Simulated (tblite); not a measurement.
## Geometry relaxation, with input and output: C$_{5}$H$_{12}$OSi

The run: geometry relaxation of C$_{5}$H$_{12}$OSi. Method and program: GFN2-xTB geometry optimisation, gas phase (tblite 0.8.0).

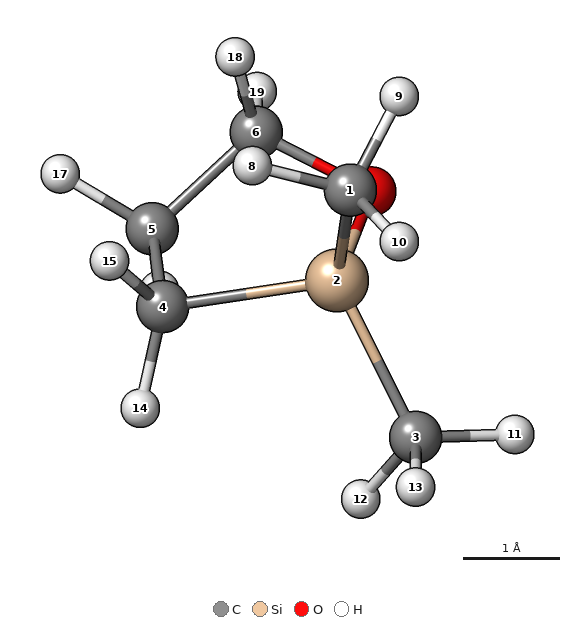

*The input geometry (ball-and-stick view, seen at a tilt; atoms are numbered from 1 in the order of the input).*

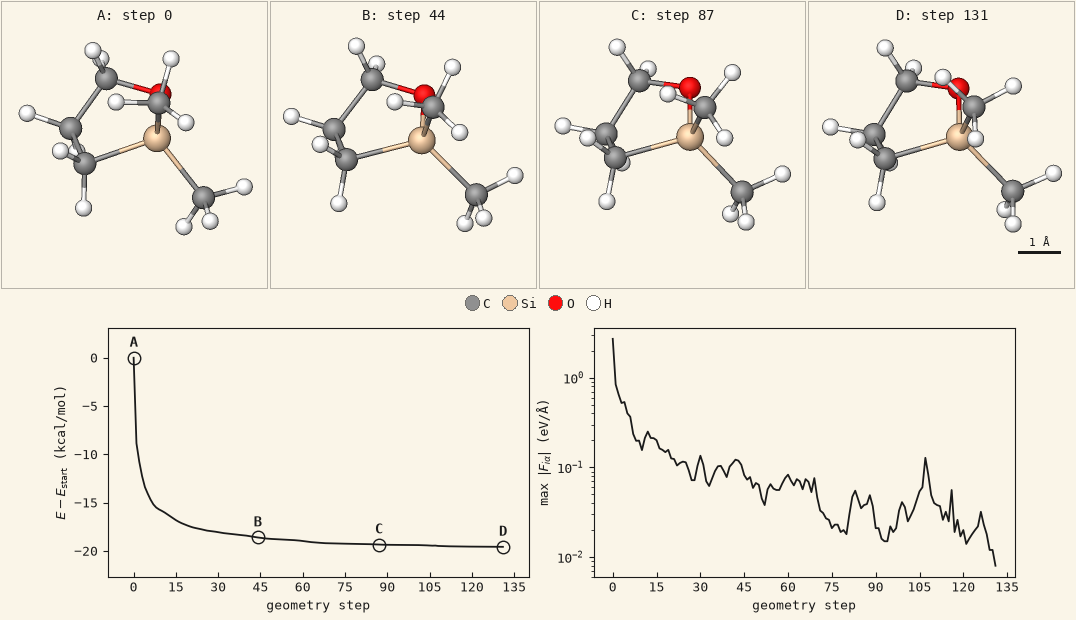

*Frames of the relaxation (ball-and-stick view, seen at a tilt) above the curves, on which the letters mark them (steps are counted from 0).*

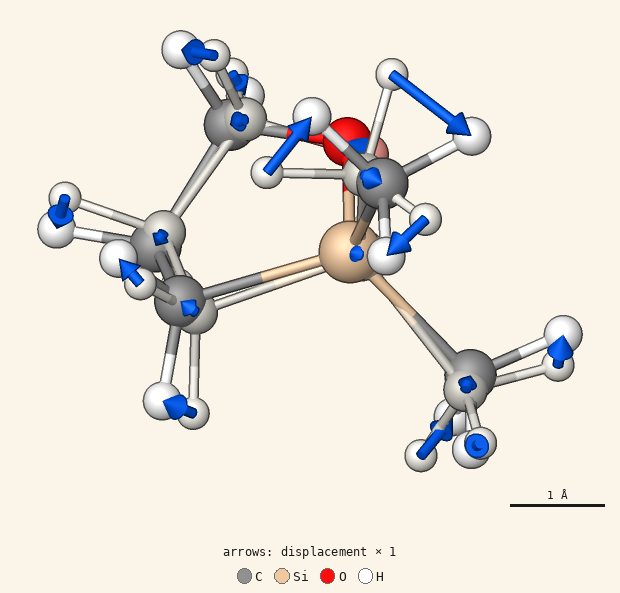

*Start (faint) and end (solid) with the displacements as blue arrows, at true length (ball-and-stick view, seen at a tilt). The two geometries are laid on each other by the best rigid fit.*

H9 moves most after the best rigid fit: 1.13 Å. By element the largest moves are H 1.13 Å, O 0.42 Å, C 0.32 Å, Si 0.17 Å. Among the contacts that change: Si2–O7 1.735 → 1.648 Å, C1–Si2 1.825 → 1.901 Å, Si2–C3 1.844 → 1.900 Å, C5–C6 1.490 → 1.529 Å. Among the angles that change: Si2–O7–C6 100.2° → 114.1°, H14–C4–H15 114.5° → 107.3°, C3–Si2–C4 107.6° → 114.7°. After 131 geometry steps the energy has fallen by 19.6 kcal/mol. The largest force component goes from 2.7 to 0.008 eV/Å. (Atoms are counted from 1 in the order of the input.)

The input and output of the run follow.

### Input
```
{"job": {"kind": "relax", "xc": "GFN2-xTB", "basis": "xTB"}, "charge": 0, "multiplicity": 1}
C     -1.279900     1.690600     0.050700
Si    -0.619200     0.004900     0.283400
C     -1.863100    -1.351800     0.399600
C      0.502900    -0.374700    -1.178700
C      1.810100    -0.475000    -0.425000
C      1.692800     0.305500     0.838700
O      0.579400    -0.100900     1.533000
H     -0.809000     2.128100    -0.863300
H     -0.991500     2.378300     0.885900
H     -2.385800     1.741100    -0.079500
H     -2.168200    -1.588000     1.445700
H     -1.383400    -2.276900     0.003500
H     -2.777200    -1.179700    -0.218600
H      0.217300    -1.313800    -1.683400
H      0.506600     0.506400    -1.828100
H      2.046700    -1.523300    -0.200300
H      2.610300     0.028500    -1.036400
H      1.708300     1.385200     0.609900
H      2.593300     0.024900     1.455500
```

The first line tells a small driver script what to run in tblite; the rest is the geometry in Å.

Launched with:
```bash
OMP_NUM_THREADS=1 python <driver script> task.json out
```

### The program's output
```
step      E/eV     max force
  0    -615.51020    2.798
  1    -615.89427    1.093
  2    -615.97708    0.704
  3    -616.04156    0.669
  4    -616.09064    0.582
  5    -616.12021    0.519
  6    -616.14681    0.408
  7    -616.16836    0.326
  8    -616.18239    0.284
  9    -616.19093    0.206
 10    -616.19752    0.193
 11    -616.20484    0.248
 12    -616.21348    0.291
 13    -616.22251    0.288
 14    -616.23111    0.237
 15    -616.23915    0.212
 16    -616.24642    0.225
 17    -616.25267    0.205
 18    -616.25805    0.187
 19    -616.26293    0.185
 20    -616.26761    0.185
 21    -616.27168    0.177
 22    -616.27473    0.122
 23    -616.27725    0.116
 24    -616.28007    0.133
 25    -616.28327    0.177
 26    -616.28607    0.130
 27    -616.28795    0.109
 28    -616.28938    0.088
 29    -616.29105    0.130
 30    -616.29325    0.148
 31    -616.29561    0.110
 32    -616.29748    0.075
 33    -616.29877    0.082
 34    -616.29993    0.092
 35    -616.30138    0.105
 36    -616.30310    0.123
 37    -616.30473    0.119
 38    -616.30603    0.099
 39    -616.30722    0.089
 40    -616.30865    0.115
 41    -616.31058    0.113
 42    -616.31289    0.143
 43    -616.31506    0.129
 44    -616.31683    0.124
 45    -616.31849    0.109
 46    -616.32018    0.098
 47    -616.32165    0.108
 48    -616.32275    0.081
 49    -616.32360    0.098
 50    -616.32434    0.083
 51    -616.32508    0.060
 52    -616.32580    0.052
 53    -616.32645    0.069
 54    -616.32707    0.073
 55    -616.32764    0.065
 56    -616.32826    0.063
 57    -616.32900    0.058
 58    -616.33006    0.082
 59    -616.33117    0.095
 60    -616.33293    0.097
 61    -616.33490    0.097
 62    -616.33666    0.078
 63    -616.33778    0.080
 64    -616.33866    0.073
 65    -616.33967    0.076
 66    -616.34083    0.085
 67    -616.34190    0.082
 68    -616.34260    0.073
 69    -616.34298    0.089
 70    -616.34340    0.056
 71    -616.34385    0.033
 72    -616.34421    0.035
 73    -616.34449    0.031
 74    -616.34467    0.030
 75    -616.34484    0.024
 76    -616.34506    0.027
 77    -616.34524    0.026
 78    -616.34537    0.023
 79    -616.34547    0.023
 80    -616.34558    0.025
 81    -616.34577    0.038
 82    -616.34608    0.053
 83    -616.34657    0.059
 84    -616.34716    0.045
 85    -616.34772    0.045
 86    -616.34813    0.045
 87    -616.34858    0.046
 88    -616.34918    0.051
 89    -616.34967    0.038
 90    -616.34992    0.030
 91    -616.35004    0.025
 92    -616.35013    0.019
 93    -616.35020    0.018
 94    -616.35026    0.017
 95    -616.35030    0.025
 96    -616.35034    0.020
 97    -616.35046    0.024
 98    -616.35057    0.037
 99    -616.35074    0.047
100    -616.35090    0.041
101    -616.35110    0.029
102    -616.35137    0.036
103    -616.35178    0.043
104    -616.35235    0.048
105    -616.35300    0.058
106    -616.35373    0.067
107    -616.35329    0.159
108    -616.35494    0.086
109    -616.35544    0.051
110    -616.35603    0.048
111    -616.35641    0.048
112    -616.35663    0.043
113    -616.35686    0.030
114    -616.35705    0.034
115    -616.35727    0.031
116    -616.35738    0.057
117    -616.35764    0.021
118    -616.35776    0.027
119    -616.35789    0.020
120    -616.35796    0.021
121    -616.35804    0.016
122    -616.35810    0.021
123    -616.35818    0.019
124    -616.35828    0.024
125    -616.35844    0.029
126    -616.35857    0.035
127    -616.35870    0.027
128    -616.35878    0.019
129    -616.35887    0.014
130    -616.35890    0.015
131    -616.35893    0.009
```

### Trajectory as extended XYZ (Å, eV, eV/Å), 6 of the 132 frames kept, from step=0 to step=131
```
19
Properties=species:S:1:pos:R:3:forces:R:3 step=0 energy=-615.51020
C    -1.2799    1.6906    0.0507   -0.6300   2.7170  -0.2260
Si   -0.6192    0.0049    0.2834    0.7610  -1.2450   1.5940
C    -1.8631   -1.3518    0.3996   -1.1660  -1.7870   0.3260
C     0.5029   -0.3747   -1.1787   -0.4820  -0.1110   0.1070
C     1.8101   -0.4750   -0.4250    1.3550   0.1930  -1.8650
C     1.6928    0.3055    0.8387    2.1720  -0.2520   1.0640
O     0.5794   -0.1009    1.5330   -2.1320   0.4100  -1.2360
H    -0.8090    2.1281   -0.8633   -0.5870  -0.1350   0.6500
H    -0.9915    2.3783    0.8859   -0.4340  -0.5440  -0.6380
H    -2.3858    1.7411   -0.0795    0.9660  -0.0090   0.1580
H    -2.1682   -1.5880    1.4457    0.0910   0.2770  -0.9130
H    -1.3834   -2.2769    0.0035   -0.5200   0.5310   0.3360
H    -2.7772   -1.1797   -0.2186    0.8460  -0.0300   0.6830
H     0.2173   -1.3138   -1.6834    0.4090   0.7280  -0.1760
H     0.5066    0.5064   -1.8281    0.1230  -0.6160  -0.3530
H     2.0467   -1.5233   -0.2003    0.0980   0.3650  -0.1430
H     2.6103    0.0285   -1.0364   -0.2240  -0.9380   0.4600
H     1.7083    1.3852    0.6099   -0.0660  -0.2120   0.3100
H     2.5933    0.0249    1.4555   -0.5820   0.6580  -0.1380
19
Properties=species:S:1:pos:R:3:forces:R:3 step=26 energy=-616.28607
C    -1.4199    1.7377    0.0403    0.0070  -0.0100   0.0000
Si   -0.6468   -0.0058    0.1291   -0.0930  -0.0270   0.0870
C    -1.9121   -1.3778    0.4726    0.0370   0.0050   0.0200
C     0.6189   -0.3471   -1.2659   -0.0110   0.0520   0.0070
C     1.9318   -0.4887   -0.4900    0.0170  -0.0080   0.0380
C     1.7730    0.2563    0.8377   -0.0260   0.0050   0.0390
O     0.4794    0.0275    1.3329   -0.0350  -0.0530   0.0230
H    -1.0386    2.3172   -0.7941   -0.0430   0.0150  -0.0530
H    -1.1574    2.2718    0.9488   -0.0650   0.0470   0.0160
H    -2.5014    1.7175   -0.0308    0.0140  -0.0210  -0.0370
H    -2.1536   -1.4058    1.5306   -0.0280   0.0090  -0.0520
H    -1.5332   -2.3572    0.1952   -0.0260   0.0310   0.0110
H    -2.8301   -1.2030   -0.0806    0.0840  -0.0050   0.0490
H     0.4150   -1.2359   -1.8578    0.0290  -0.0080   0.0140
H     0.6747    0.4866   -1.9608    0.0370   0.0750  -0.0410
H     2.1126   -1.5403   -0.2698   -0.0170  -0.0490   0.0050
H     2.7889   -0.1014   -1.0382    0.0290   0.0030  -0.0390
H     1.9099    1.3339    0.6928    0.0100   0.0180  -0.0570
H     2.4789   -0.0764    1.6004    0.0800  -0.0800  -0.0310
19
Properties=species:S:1:pos:R:3:forces:R:3 step=52 energy=-616.32580
C    -1.5449    1.7006   -0.0139    0.0170   0.0250  -0.0100
Si   -0.6076    0.0505    0.1617   -0.0230  -0.0250   0.0300
C    -1.8590   -1.3263    0.5382    0.0050  -0.0270   0.0090
C     0.6459   -0.2282   -1.2570   -0.0330   0.0120  -0.0250
C     1.9326   -0.5488   -0.4989   -0.0060  -0.0080  -0.0100
C     1.8586    0.1759    0.8470   -0.0090   0.0030  -0.0110
O     0.5425    0.1092    1.3403    0.0260   0.0030  -0.0100
H    -1.1776    2.3038   -0.8374    0.0090   0.0270  -0.0210
H    -1.4553    2.2945    0.8892   -0.0170   0.0030   0.0380
H    -2.5997    1.5200   -0.1868   -0.0110   0.0240   0.0010
H    -2.1654   -1.2797    1.5784    0.0070   0.0110  -0.0180
H    -1.4751   -2.3241    0.3545    0.0350   0.0080  -0.0070
H    -2.7454   -1.1912   -0.0726    0.0160  -0.0340   0.0130
H     0.4009   -1.0194   -1.9589   -0.0140  -0.0260  -0.0160
H     0.7716    0.6859   -1.8350    0.0150   0.0230  -0.0290
H     1.9900   -1.6224   -0.3184   -0.0280  -0.0240   0.0370
H     2.8239   -0.2472   -1.0485    0.0320   0.0020   0.0180
H     2.1317    1.2305    0.7199    0.0080  -0.0210   0.0240
H     2.5224   -0.2743    1.5907   -0.0280   0.0240  -0.0140
19
Properties=species:S:1:pos:R:3:forces:R:3 step=79 energy=-616.34547
C    -1.6103    1.7550   -0.0263    0.0050  -0.0030   0.0030
Si   -0.6227    0.1377    0.1445    0.0090  -0.0040   0.0010
C    -1.7394   -1.3455    0.5556   -0.0040  -0.0010  -0.0090
C     0.6269   -0.1641   -1.2731   -0.0060   0.0010   0.0020
C     1.8555   -0.6224   -0.4899    0.0040   0.0040   0.0000
C     1.8549    0.1468    0.8323    0.0130   0.0070  -0.0010
O     0.5376    0.2714    1.3069    0.0070   0.0100  -0.0050
H    -1.1826    2.4265   -0.7643    0.0030   0.0000   0.0070
H    -1.6386    2.2843    0.9202   -0.0140  -0.0110   0.0150
H    -2.6333    1.5512   -0.3208   -0.0010  -0.0020  -0.0050
H    -2.1089   -1.2675    1.5731   -0.0060   0.0120  -0.0040
H    -1.2080   -2.2889    0.4731   -0.0020  -0.0010  -0.0030
H    -2.5981   -1.3874   -0.1047   -0.0070   0.0020  -0.0090
H     0.3404   -0.8980   -2.0209    0.0000  -0.0170   0.0150
H     0.8467    0.7649   -1.7993    0.0050  -0.0040   0.0010
H     1.7700   -1.6880   -0.2723   -0.0180  -0.0030  -0.0050
H     2.7891   -0.4537   -1.0270    0.0050  -0.0100  -0.0110
H     2.2687    1.1509    0.6858   -0.0040   0.0200   0.0060
H     2.4424   -0.3638    1.5999    0.0110   0.0010   0.0020
19
Properties=species:S:1:pos:R:3:forces:R:3 step=105 energy=-616.35300
C    -1.6099    1.7528    0.0126   -0.0150  -0.0150   0.0200
Si   -0.6089    0.1425    0.1518    0.0030  -0.0150   0.0040
C    -1.7452   -1.3314    0.5466    0.0110   0.0210   0.0010
C     0.6188   -0.1993   -1.2747    0.0400  -0.0060   0.0040
C     1.8545   -0.6414   -0.4913    0.0120  -0.0050  -0.0110
C     1.8777    0.1842    0.7954   -0.0230  -0.0140   0.0070
O     0.5669    0.2857    1.2990    0.0220   0.0200  -0.0130
H    -1.0920    2.5383   -0.5268    0.0420  -0.0140  -0.0370
H    -1.8205    2.1317    1.0069   -0.0540   0.0020   0.0140
H    -2.5576    1.5756   -0.4849    0.0270   0.0140   0.0190
H    -2.1950   -1.2175    1.5278    0.0180   0.0040  -0.0090
H    -1.2055   -2.2743    0.5382   -0.0370   0.0150  -0.0050
H    -2.5516   -1.3951   -0.1766    0.0180  -0.0280   0.0120
H     0.3169   -0.9565   -1.9936    0.0080   0.0140   0.0170
H     0.8457    0.7103   -1.8312   -0.0290  -0.0150  -0.0050
H     1.7588   -1.6943   -0.2172   -0.0320   0.0240  -0.0330
H     2.7801   -0.5176   -1.0544    0.0050   0.0260   0.0210
H     2.2556    1.1958    0.6008   -0.0100  -0.0430  -0.0140
H     2.5011   -0.2804    1.5642   -0.0080   0.0140   0.0070
19
Properties=species:S:1:pos:R:3:forces:R:3 step=131 energy=-616.35893
C    -1.5933    1.7448    0.0101   -0.0020  -0.0020  -0.0020
Si   -0.6082    0.1268    0.1664    0.0080  -0.0020  -0.0020
C    -1.7553   -1.3274    0.5918   -0.0010  -0.0010  -0.0060
C     0.6021   -0.2040   -1.2785    0.0030  -0.0010  -0.0040
C     1.8581   -0.6281   -0.5195   -0.0010   0.0010   0.0030
C     1.8839    0.1792    0.7788    0.0000   0.0000  -0.0010
O     0.5801    0.2627    1.3003    0.0000   0.0050   0.0020
H    -0.9687    2.5823   -0.2841    0.0050   0.0050  -0.0020
H    -2.0504    1.9943    0.9617   -0.0030   0.0060   0.0060
H    -2.3898    1.6497   -0.7194    0.0020  -0.0050  -0.0030
H    -2.2496   -1.1517    1.5416    0.0020  -0.0020   0.0020
H    -1.2168   -2.2667    0.6701   -0.0010   0.0000  -0.0030
H    -2.5264   -1.4448   -0.1617   -0.0020  -0.0010   0.0040
H     0.2989   -0.9677   -1.9891   -0.0050  -0.0020   0.0030
H     0.7970    0.7069   -1.8441    0.0000   0.0000   0.0010
H     1.7832   -1.6869   -0.2662    0.0040   0.0010  -0.0020
H     2.7751   -0.4718   -1.0886   -0.0070   0.0010   0.0020
H     2.2488    1.1950    0.5864    0.0010  -0.0010   0.0030
H     2.5216   -0.2834    1.5366   -0.0010  -0.0020  -0.0010
```

### Key numbers

- outcome: converged
- total energy: −616.3589 eV
- hardware: 1 CPU thread, shared host
- wall time: 0.93 s
- peak memory: 0.18 GiB

Hardware: one thread of Arm Neoverse V1. The machine was shared with other jobs.
